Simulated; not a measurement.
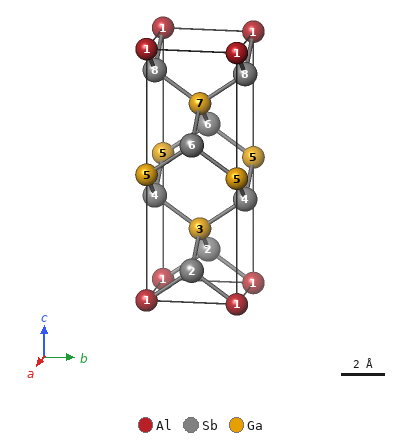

*The structure as given in the input (ball-and-stick view of the cell of the calculation, seen slightly off an axis; atoms are numbered from 1 in the order of the input). An atom can appear more than once, as a periodic image.*

Single-point calculation, with input and output: AlGa₃Sb₄ (part 1 of 2)

- system: AlGa₃Sb₄ (P-4m2, 8 atoms in the cell)
- method: DFT, PBE with spin-orbit coupling, plane waves, PAW

The structure was built on a prototype by a generator; it need not be a known phase. The geometry comes from this level: r2SCAN. Figures and captions count atoms from 1; the log counts them from 0 in places.

**Input file**
```yaml
crystal:
  lattice:
    - [4.3506514387, 0.0, 0.0]
    - [0.0, 4.3506514387, 0.0]
    - [0.0, 0.0, 12.2549804552]
  atoms:
    - { symbol: Al, position: [0.0, 0.0, 0.0] }
    - { symbol: Sb, position: [0.0, 0.5, 0.1260720989] }
    - { symbol: Ga, position: [0.5, 0.5, 0.2510788026] }
    - { symbol: Sb, position: [0.5, 0.0, 0.3755212856] }
    - { symbol: Ga, position: [0.0, 0.0, 0.5] }
    - { symbol: Sb, position: [0.0, 0.5, 0.6244787144] }
    - { symbol: Ga, position: [0.5, 0.5, 0.7489211974] }
    - { symbol: Sb, position: [0.5, 0.0, 0.8739279011] }
kpoints:
  mp_grid: { grid: [6, 6, 2] }
  band_path:
    path:
      - [0.0, 0.0, 0.0]
      - [0.0, 0.5, 0.0]
      - [0.5, 0.5, 0.0]
      - [0.0, 0.0, 0.5]
      - [0.0, 0.5, 0.5]
      - [0.5, 0.5, 0.5]
    npoints: 1
hamiltonian:
  xc: pbe
scf:
  occupations: { method: fermi_dirac, width: 0.02 }
  n_extra_bands: 12
magnetization:
  noncollinear: true
  spin_orbit: true
output:
  forces: true
  stress: true
  eigenvalues: true
  write_density: true
  write_potential: true
  elf: true
  volumetric_format: npy
```

Launched with:
```bash
dft run input.yaml --threads 4 --pin off --max-ram 6451MiB --backend cpu --events-out ev --progress --plain --runs-dir out
```

**What the program printed**
```
scf.n_extra_bands = 12 over 102 filled bands (N_el = 102.0): the run solves 114 bands
Engine: dft, aarch64-unknown-linux-gnu
Pseudopotentials: kind: paw_fr
Pseudopotential: Al, paw_fr, valence charge 3, recommended cutoff 420 eV (normal), Al.paw#standard-fr
Pseudopotential: Sb, paw_fr, valence charge 15, recommended cutoff 420 eV (normal), Sb.paw#standard-fr
Pseudopotential: Ga, paw_fr, valence charge 13, recommended cutoff 420 eV (normal), Ga.paw#standard-fr
Functional definition: PBE
  parameter kappa = 0.804
  parameter beta = 0.06672455060314922
  exchange = pbe_x(kappa = kappa, mu = beta*pi^2/3)
  correlation = pbe_c(beta = beta)
non-collinear run that drives no moment, with spin-orbit: no starting moment large enough to seed its density (crystal.atoms[].spin), no starting occupations that ask for one, no magnetisation constraint and no magnetic field, so the semilocal B_xc is pinned to zero
Crystal: 8 atoms, lattice volume = 231.964 Å³
Basis set: ecut = 420 eV, 4513 PW (Γ), exchange–correlation on 60×60×180 points (8 copies of the dense FFT grid, shifted against one another)
Bands: 114, of which v1, the nominal top of the filled ones, is band 102 counted from 1 (101 counted from 0)
Symmetry: 8 space group operations + 8 with time reversal
Magnetic group: BNS 115.284 (UNI 944), of the structure as read, at distance tolerance 6.1e-5 Å
k-points: 20 of 72
Projection manifold: j_resolved (fully-relativistic pseudo-atomic orbitals)
Non-local potential: Al, projectors of the file, l = 0: 2, l = 1: 4, l = 2: 2
Non-local potential: Sb, projectors of the file, l = 0: 2, l = 1: 4, l = 2: 4, l = 3: 4
Non-local potential: Ga, projectors of the file, l = 0: 2, l = 1: 4, l = 2: 6, l = 3: 2
PAW form: soft (Blöchl's): semilocal exchange-correlation on the pseudo side does not see the compensation charge
PAW one-centre angular grid: Al, 110 points (default); XC on 64 Gauss nodes
PAW one-centre angular grid: Sb, 590 points (default); XC on 96 Gauss nodes
PAW one-centre angular grid: Ga, 590 points (default); XC on 64 Gauss nodes
Initial density: superposition of atomic densities (chi_scale 0.1, normalization cell, long waves kept (reshape's long-wave potential 0.02 eV rms))
Initial wavefunctions: pseudopotential atomic-orbital guess
Functional: x = pbe(κ = 0.804, μ = 0.2195149727645171), c = pbe(β = 0.06672455060314922)
SCF iter   1: F=—  HF=-37835.870128 eV  |F-HF|=—  |Δ(HF+E_count)|=         —  Δρ=2.85e-2  dr2=1.54e0  dr2_m=0.00e0 (ungated)  ethr=3.10e-3  |M|=0.00e0 ∫|m|=0.00e0 μB  |m|>n=0.0e0 m-floor=0.0e0 τ_xc=0.0e0  β_m=0.30  ⟨swp⟩=6.9  Hψ=10841  notcnv=0
preconditioner: auto → Resta (q_TF=auto, 2.379 Å⁻¹)  ε∞=3.5  [insulator: Δε(μ)=0.188 eV  Ē_g=12.196 eV  σ=0.020 eV  W_gap=0.54  n_scr=56 (ndim 8)  ℏωp=19.2 eV  f_vac=0.001  D(μ)=0.89/eV (n_scr^D=2)  ε∞_Penn≈3.5]
spin=Noncollinear: Resta preconditioning applied to the charge; magnetization (m_x, m_y, m_z) channels mix plain (no charge-response kernel on spin).
SCF iter   2: F=—  HF=-37835.759391 eV  |F-HF|=—  |Δ(HF+E_count)|=   1.11e-1  Δρ=2.12e-2  dr2=8.92e-1  dr2_m=0.00e0 (ungated)  ethr=1.51e-3  |M|=0.00e0 ∫|m|=0.00e0 μB  |m|>n=0.0e0 m-floor=0.0e0 τ_xc=0.0e0  β_m=0.65  ⟨swp⟩=1.0  Hψ=2720  notcnv=0  defer=5
preconditioner: auto → Kerker (q_TF=auto, 2.379 Å⁻¹)  [metal: Δε(μ)=0.032 eV  Ē_g=12.121 eV  σ=0.020 eV  W_gap=0.37  n_scr=56 (ndim 8)  ℏωp=19.2 eV  f_vac=0.004  D(μ)=0.78/eV (n_scr^D=2)]
spin=Noncollinear: Kerker preconditioning applied to the charge; magnetization (m_x, m_y, m_z) channels mix plain (no charge-response kernel on spin).
SCF iter   3: F=—  HF=-37835.649620 eV  |F-HF|=—  |Δ(HF+E_count)|=   1.10e-1  Δρ=2.99e-3  dr2=3.48e-2  dr2_m=0.00e0 (ungated)  ethr=8.75e-4  |M|=0.00e0 ∫|m|=0.00e0 μB  |m|>n=0.0e0 m-floor=0.0e0 τ_xc=0.0e0  β_m=0.63  ⟨swp⟩=3.0  Hψ=4360  notcnv=0  defer=24
SCF iter   4: F=—  HF=-37835.644296 eV  |F-HF|=—  |Δ(HF+E_count)|=   5.32e-3  Δρ=1.82e-3  dr2=1.39e-2  dr2_m=0.00e0 (ungated)  ethr=3.41e-5  |M|=0.00e0 ∫|m|=0.00e0 μB  |m|>n=0.0e0 m-floor=0.0e0 τ_xc=0.0e0  β_m=0.67  ⟨swp⟩=2.0  Hψ=3564  notcnv=0  defer=99
SCF iter   5: F=—  HF=-37835.647418 eV  |F-HF|=—  |Δ(HF+E_count)|=   3.12e-3  Δρ=8.69e-4  dr2=3.95e-3  dr2_m=0.00e0 (ungated)  ethr=1.36e-5  |M|=0.00e0 ∫|m|=0.00e0 μB  |m|>n=0.0e0 m-floor=0.0e0 τ_xc=0.0e0  β_m=0.84  ⟨swp⟩=3.0  Hψ=3562  notcnv=0  defer=99
SCF iter   6: F=—  HF=-37835.650383 eV  |F-HF|=—  |Δ(HF+E_count)|=   2.96e-3  Δρ=2.15e-4  dr2=2.93e-4  dr2_m=0.00e0 (ungated)  ethr=3.87e-6  |M|=0.00e0 ∫|m|=0.00e0 μB  |m|>n=0.0e0 m-floor=0.0e0 τ_xc=0.0e0  β_m=0.92  ⟨swp⟩=2.0  Hψ=2962  notcnv=0  defer=99
SCF iter   7: F=—  HF=-37835.650742 eV  |F-HF|=—  |Δ(HF+E_count)|=   3.59e-4  Δρ=4.56e-5  dr2=2.98e-5  dr2_m=0.00e0 (ungated)  ethr=2.87e-7  |M|=0.00e0 ∫|m|=0.00e0 μB  |m|>n=0.0e0 m-floor=0.0e0 τ_xc=0.0e0  β_m=0.92  ⟨swp⟩=2.0  Hψ=2873  notcnv=0  defer=99
SCF iter   8: F=—  HF=-37835.650777 eV  |F-HF|=—  |Δ(HF+E_count)|=   3.52e-5  Δρ=2.34e-5  dr2=1.16e-5  dr2_m=0.00e0 (ungated)  ethr=2.92e-8  |M|=0.00e0 ∫|m|=0.00e0 μB  |m|>n=0.0e0 m-floor=0.0e0 τ_xc=0.0e0  β_m=0.96  ⟨swp⟩=3.0  Hψ=4319  notcnv=0  defer=99
SCF iter   9: F=—  HF=-37835.650778 eV  |F-HF|=—  |Δ(HF+E_count)|=   9.25e-7  Δρ=2.30e-5  dr2=4.37e-6  dr2_m=0.00e0 (ungated)  ethr=1.14e-8  |M|=0.00e0 ∫|m|=0.00e0 μB  |m|>n=0.0e0 m-floor=0.0e0 τ_xc=0.0e0  β_m=0.80  ⟨swp⟩=2.0  Hψ=3423  notcnv=0  defer=99
SCF iter  10: F=—  HF=-37835.650777 eV  |F-HF|=—  |Δ(HF+E_count)|=   8.18e-7  Δρ=1.19e-5  dr2=1.49e-6  dr2_m=0.00e0 (ungated)  ethr=4.29e-9  |M|=0.00e0 ∫|m|=0.00e0 μB  |m|>n=0.0e0 m-floor=0.0e0 τ_xc=0.0e0  β_m=0.75  ⟨swp⟩=2.0  Hψ=3420  notcnv=0  defer=99
SCF iter  11: F=—  HF=-37835.650777 eV  |F-HF|=—  |Δ(HF+E_count)|=   4.04e-8  Δρ=6.05e-6  dr2=2.13e-7  dr2_m=0.00e0 (ungated)  ethr=1.46e-9  |M|=0.00e0 ∫|m|=0.00e0 μB  |m|>n=0.0e0 m-floor=0.0e0 τ_xc=0.0e0  β_m=0.88  ⟨swp⟩=2.0  Hψ=3423  notcnv=0  defer=99
SCF iter  12: F=-37835.650777 eV  HF=-37835.650777 eV  |F-HF|=1.24e-8  |Δ(HF+E_count)|=   8.57e-8  Δρ=1.80e-6  dr2=2.10e-8  dr2_m=0.00e0 (ungated)  ethr=9.80e-11  |M|=0.00e0 ∫|m|=0.00e0 μB  |m|>n=0.0e0 m-floor=0.0e0 τ_xc=0.0e0  ⟨swp⟩=14.6  Hψ=15502  notcnv=0
SCF 1 converged in 12 iterations: F = -37835.650777 eV  dr2 = 2.10e-8
  greatest PAW one-centre occupation: 0.995 electrons in one spin orbital (limit 2), on the Sb atom at site 5 (counted from 0), in its partial waves of l = 2
```

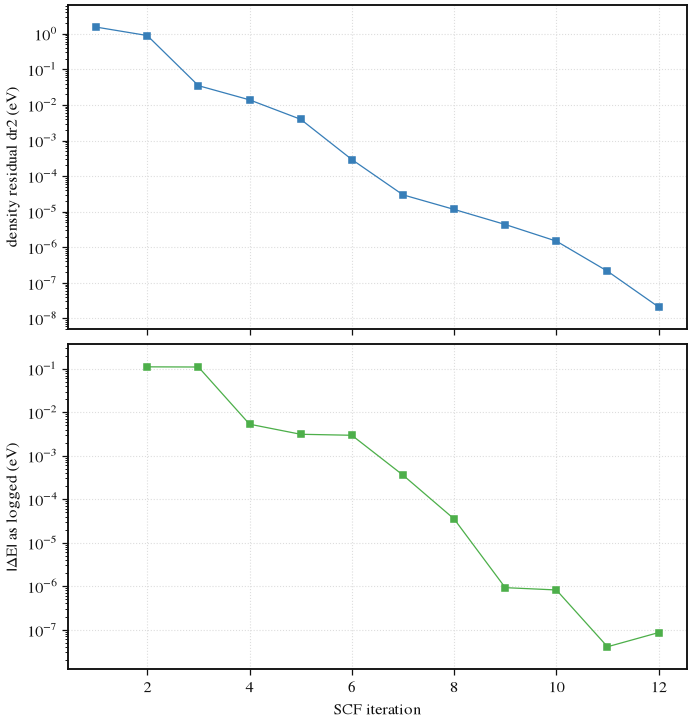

*Convergence of the self-consistent field: density residual dr2 and size of the energy change against the SCF iteration.*

The residual falls at every step.

```
NSCF: frozen V_eff on 6 k-points
SCF converged after 12 iterations
Magnetization: |M| = 0.0000 μB,  M = (+0.0000, +0.0000, +0.0000) μB
Absolute magnetization: 0.0000 μB (∫|m|)
  site 0: m = (+0.0000, +0.0000, +0.0000) μB, |m| = 0.0000 μB  (R = 1.10 Å)
  site 1: m = (+0.0000, +0.0000, +0.0000) μB, |m| = 0.0000 μB  (R = 1.10 Å)
  site 2: m = (+0.0000, +0.0000, +0.0000) μB, |m| = 0.0000 μB  (R = 1.10 Å)
  site 3: m = (+0.0000, +0.0000, +0.0000) μB, |m| = 0.0000 μB  (R = 1.10 Å)
  site 4: m = (+0.0000, +0.0000, +0.0000) μB, |m| = 0.0000 μB  (R = 1.10 Å)
  site 5: m = (+0.0000, +0.0000, +0.0000) μB, |m| = 0.0000 μB  (R = 1.10 Å)
  site 6: m = (+0.0000, +0.0000, +0.0000) μB, |m| = 0.0000 μB  (R = 1.10 Å)
  site 7: m = (+0.0000, +0.0000, +0.0000) μB, |m| = 0.0000 μB  (R = 1.10 Å)
Free energy (F): -37835.650777 eV
Harris-Foulkes:  -37835.650777 eV  (|F-HF|=1.24e-8)
Internal energy: -37835.650111 eV  (E = F + TS)
E sigma→0 (E₀):  -37835.650444 eV
Entropy (-TS):   -0.000666 eV (-0.083 meV/atom)
Fermi energy:    7.467631 eV
--- Per-component energies (eV) ---
  E_band       = -1006.256956
  E_kinetic    = 1198.969915
  E_local      = -14531.927487  (includes V_loc(G=0)·N_el)
  E_nonlocal   = 2738.004783
  E_hartree    = 6699.544662
  E_xc         = -799.867564
  E_vxc        = -586.362245  (∫ρ·V_xc dr)
  E_paw        = -24750.831276  (= ΣΔE_a)
  E_vpaw       = -3224.027177  (= ΣTr[D̂ρ^β])
  E_aug_tail   = -0.000380  (compensation charges beyond the density's cutoff)
  E_ewald      = -8389.542765
  E_smearing   = -0.000666  (= −TS)
  E_closure    = 0.000000  (closes the sum)
  Σ components = -37835.650777   (vs F -37835.650777, Δ=0.00e0)
--- Forces (eV/Å), atoms counted from 1 ---
  atom   1  Al    -0.00000000    -0.00000000     0.00000000
  atom   2  Sb     0.00000000     0.00000000    -0.06147554
  atom   3  Ga    -0.00000000     0.00000000    -0.01071860
  atom   4  Sb     0.00000000    -0.00000000    -0.00064263
  atom   5  Ga    -0.00000000     0.00000000     0.00000000
  atom   6  Sb     0.00000000     0.00000000     0.00064263
  atom   7  Ga    -0.00000000     0.00000000     0.01071860
  atom   8  Sb     0.00000000    -0.00000000     0.06147554
  max |Σ_I F_I| component: 8.49e-17 eV/Å
--- Stress (GPa, compression-positive) ---
        1.767228       0.000000       0.000000
        0.000000       1.767228       0.000000
        0.000000       0.000000       1.743208
  P = ⅓ Tr σ = 1.7592 GPa (17.592 kbar)
--- Band table (eV; the first three rows and the last of 20) ---
```

Cost: the run behind this (8 atoms in its input) took 1.8 min (wall time) on 4 threads of Arm Neoverse V1, with a peak memory of 2.6 GiB. The host was shared, so the time is rough. The program was a development build.
